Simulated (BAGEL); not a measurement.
**GeH2BrF (SMILES [F][GeH2][Br]) at HF/6-31G(d) (density fitting with qzvpp-jkfit, spherical functions)**

Aim: the vertical singlet–triplet gap of GeH2BrF at HF/6-31G* (density fitting with qzvpp-jkfit, spherical functions), from 2 runs. 

The results are computed with BAGEL 1.2.2.

24 further runs of the same task are left out: 24 set aside as unsound or not needed.

**1. Starting point**

GeH2BrF: 5 atoms, total charge 0, spin state singlet. SMILES: `[F][GeH2][Br]`. Geometry: relaxed at PBE0-D4/def2-TZVP.

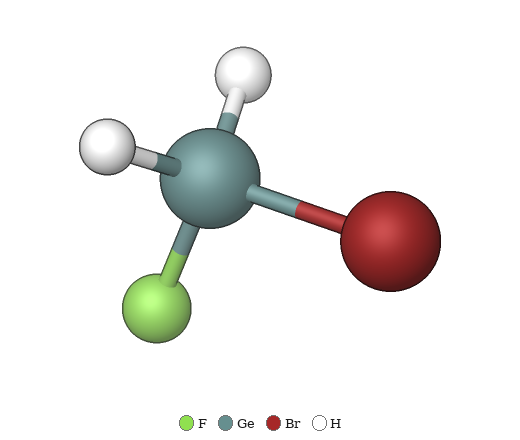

Viewed from a chosen angle; fluorine green, germanium teal, bromine red, hydrogen white.

**2. The energy at HF/6-31G(d) (density fitting with qzvpp-jkfit, spherical functions)**

Contents of hf.json:

```json
{ "bagel" : [

{
  "title" : "molecule",
  "basis" : "6-31gs.json",
  "df_basis" : "qzvpp-jkfit",
  "angstrom" : true,
  "geometry" : [
    { "atom" : "F", "xyz" : [      -1.404200,      -0.636400,       0.708300 ] },
    { "atom" : "Ge", "xyz" : [      -0.067600,       0.121600,      -0.088700 ] },
    { "atom" : "Br", "xyz" : [       1.786000,      -1.117800,       0.415200 ] },
    { "atom" : "H", "xyz" : [       0.076200,       1.519100,       0.514700 ] },
    { "atom" : "H", "xyz" : [      -0.340400,       0.039900,      -1.590900 ] }
  ]
},

{
  "title" : "hf"
},

{
  "title" : "print",
  "file" : "orbitals.molden",
  "orbitals" : true
}

]}
```

The basis set 6-31G* is read from a file made from the Basis Set Exchange's data (not shown).

Started as:

```sh
BAGEL_NUM_THREADS=1 BAGEL hf.json > hf.out
```

What it wrote:

```text
* using 1 threads per process

  ===============================================================
  ===============================================================

  *** Geometry ***

  { "atom" : "F", "xyz" : [     -2.653553,     -1.202622,      1.338493 ] },
  { "atom" : "Ge", "xyz" : [     -0.127745,      0.229791,     -0.167619 ] },
  { "atom" : "Br", "xyz" : [      3.375051,     -2.112336,      0.784614 ] },
  { "atom" : "H", "xyz" : [      0.143997,      2.870683,      0.972642 ] },
  { "atom" : "H", "xyz" : [     -0.643263,      0.075400,     -3.006365 ] },

  Number of auxiliary basis functions:      645

  Since a DF basis is specified, we compute 2- and 3-index integrals:
    o Being stored without compression. Storage requirement is 0.035 GB

  Number of basis functions:       82
  Number of electrons      :       78

    * METHOD: MOLECULE                             0.52

  *** RHF ***

  === Nuclear Repulsion ===
   436.5286569406

      * DIIS with orbital gradients will be used.

  === RHF iteration (6-31gs.json) ===
      0      -4747.70780272          0.01541636           0.18
      1      -4747.79267531          0.01098518           0.18
      2      -4747.85129437          0.00084059           0.18
      3      -4747.85206284          0.00029779           0.18
      4      -4747.85212583          0.00007692           0.17
      5      -4747.85213342          0.00002414           0.18
      6      -4747.85213443          0.00000792           0.18
      7      -4747.85213454          0.00000233           0.17
      8      -4747.85213454          0.00000075           0.17
      9      -4747.85213454          0.00000018           0.17
     10      -4747.85213454          0.00000006           0.18
     11      -4747.85213454          0.00000002           0.18
     12      -4747.85213454          0.00000001           0.18
    * SCF iteration converged.

    * Permanent dipole moment:
           (   -0.080623,    -0.833911,     0.601820) a.u.

    * METHOD: HF                                   2.71

    * METHOD: PRINT                                0.02

  ===============================================================
```

Wall time 3.6 s (1 thread of Arm Neoverse V1, shared host); peak memory 0.17 GiB.

**3. The triplet at the same level**

Contents of hf.json:

```json
{ "bagel" : [

{
  "title" : "molecule",
  "basis" : "6-31gs.json",
  "df_basis" : "qzvpp-jkfit",
  "angstrom" : true,
  "geometry" : [
    { "atom" : "F", "xyz" : [   -1.404200,   -0.636400,    0.708300 ] },
    { "atom" : "Ge", "xyz" : [   -0.067600,    0.121600,   -0.088700 ] },
    { "atom" : "Br", "xyz" : [    1.786000,   -1.117800,    0.415200 ] },
    { "atom" : "H", "xyz" : [    0.076200,    1.519100,    0.514700 ] },
    { "atom" : "H", "xyz" : [   -0.340400,    0.039900,   -1.590900 ] }
  ]
},
{
  "title" : "uhf",
  "nopen" : 2
},
{
  "title" : "print",
  "file" : "orbitals.molden",
  "orbitals" : true
}

]}
```

The basis set 6-31G* is read from a file made from the Basis Set Exchange's data (not shown).

Started as:

```sh
BAGEL_NUM_THREADS=1 BAGEL hf.json > hf.out
```

What it wrote:

```text
* using 1 threads per process

  ===============================================================
  ===============================================================

  *** Geometry ***

  { "atom" : "F", "xyz" : [     -2.653553,     -1.202622,      1.338493 ] },
  { "atom" : "Ge", "xyz" : [     -0.127745,      0.229791,     -0.167619 ] },
  { "atom" : "Br", "xyz" : [      3.375051,     -2.112336,      0.784614 ] },
  { "atom" : "H", "xyz" : [      0.143997,      2.870683,      0.972642 ] },
  { "atom" : "H", "xyz" : [     -0.643263,      0.075400,     -3.006365 ] },

  Number of auxiliary basis functions:      645

  Since a DF basis is specified, we compute 2- and 3-index integrals:
    o Being stored without compression. Storage requirement is 0.035 GB

  Number of basis functions:       82
  Number of electrons      :       78

    * METHOD: MOLECULE                             0.52

  *** Open-shell HF ***

  === Nuclear Repulsion ===
   436.5286569406

      * DIIS with orbital gradients will be used.

  === UHF iteration (6-31gs.json) ===
      0      -4747.37854548          0.03100643           0.36
      1      -4747.47541359          0.02530788           0.35
      2      -4747.53587089          0.01737510           0.35
      3      -4747.58428839          0.00253794           0.34
      4      -4747.59654469          0.00204504           0.35
      5      -4747.60884339          0.00110125           0.35
      6      -4747.61186182          0.00047594           0.34
      7      -4747.61257674          0.00036279           0.35
      8      -4747.61308059          0.00027177           0.34
      9      -4747.61369335          0.00013988           0.35
     10      -4747.61381881          0.00007031           0.33
     11      -4747.61384378          0.00003776           0.33
     12      -4747.61385511          0.00002094           0.33
     13      -4747.61386028          0.00000939           0.34
     14      -4747.61386110          0.00000551           0.33
     15      -4747.61386125          0.00000229           0.34
     16      -4747.61386127          0.00000083           0.33
     17      -4747.61386128          0.00000045           0.33
     18      -4747.61386128          0.00000030           0.33
     19      -4747.61386128          0.00000020           0.34
     20      -4747.61386128          0.00000013           0.33
     21      -4747.61386128          0.00000009           0.35
     22      -4747.61386128          0.00000006           0.32
     23      -4747.61386128          0.00000004           0.33
     24      -4747.61386128          0.00000002           0.34
     25      -4747.61386128          0.00000001           0.36
     26      -4747.61386128          0.00000001           0.36
    * SCF iteration converged.

    * S^2 (UHF) is 2.0104

    * Permanent dipole moment:
           (   -1.337965,     0.071360,     0.214681) a.u.

    * METHOD: UHF                                  9.60

    * METHOD: PRINT                                0.02

  ===============================================================
```

It took 11 s on 1 thread of Arm Neoverse V1, shared host; peak memory 0.17 GiB.

**4. What came out**

At HF/6-31G* (density fitting with qzvpp-jkfit, spherical functions):

| quantity | value |
| --- | --- |
| singlet: total energy | -4747.85213 Eh |
| singlet: dipole moment | 2.62 D |
| singlet: HOMO energy | -11.59 eV |
| singlet: LUMO energy | 2.77 eV |
| singlet: HOMO–LUMO gap | 14.36 eV |
| triplet: total energy | -4747.61386 Eh |
| triplet: dipole moment | 3.45 D |
| triplet: ⟨S²⟩ | 2.010 |
| vertical energy of the triplet above the singlet | 6.484 eV |

**Reading.** At this shape the triplet lies 6.48 eV (150 kcal/mol) above the singlet.
